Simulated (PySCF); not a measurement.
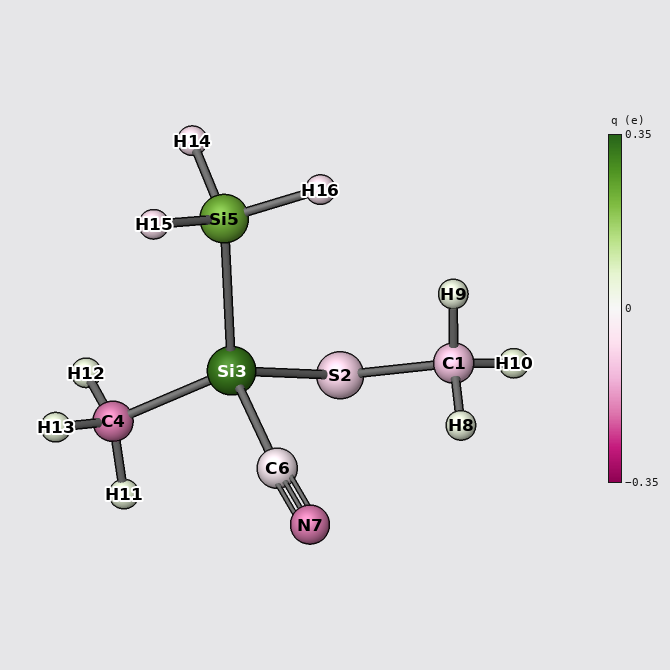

Atoms are coloured by their Hirshfeld charges. The geometry was computed by an optimisation with GFN2-xTB. No frequency run is at hand to confirm it as a minimum. Method: PBE0/pcSseg-1, gas phase (PySCF 2.14.0).

Give the Hirshfeld charges atom by atom.

```tsv
atom	value (e)
C1	−0.12
S2	−0.09
Si3	0.31
C4	−0.20
Si5	0.23
C6	−0.04
N7	−0.20
H8	0.04
H9	0.04
H10	0.06
H11	0.05
H12	0.05
H13	0.05
H14	−0.06
H15	−0.07
H16	−0.06
```

The geometry is semi-empirical. Around Si such bond lengths and angles can be off by a tenth of an ångström or more and by several degrees, and values that hang on the shape move with them.

Time and hardware: the PBE0/pcSseg-1 NMR shielding run behind this (16 atoms in its input) took 70 s on one thread of Arm Neoverse N1, with a peak memory of 0.76 GiB. The host was shared, so the time is rough.
